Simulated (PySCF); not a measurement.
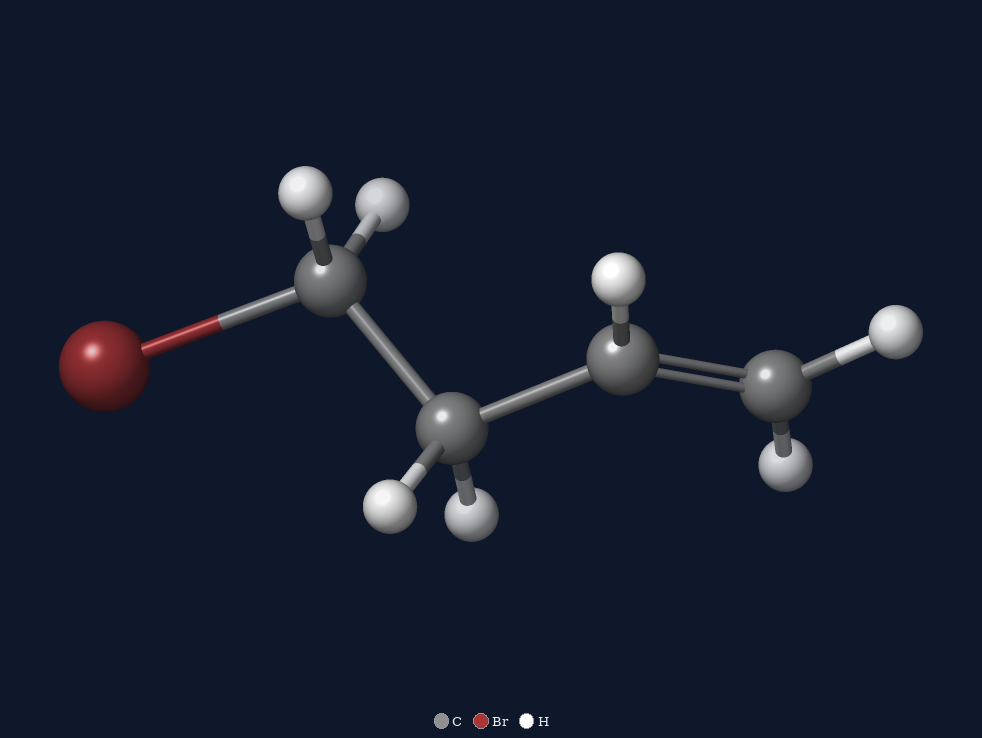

Figure made from data computed with PySCF.

The picture shows a molecular structure as a ball-and-stick model. Multiple sticks mark multiple bonds (one Kekulé form).

Description:

It has 12 atoms: 4 carbon, 7 hydrogen and 1 bromine (C4H7Br). Its SMILES string is `C=CCCBr`. It has no ring. Among its groups: alkene, C–Br bond. The point group is C1. Coordination: 2 C trigonal planar; 2 C tetrahedral.

The PBE0-D3(BJ)/def2-SVP geometry optimisation behind this (12 atoms in its input) took 26 s of wall time on one thread (processor not recorded).
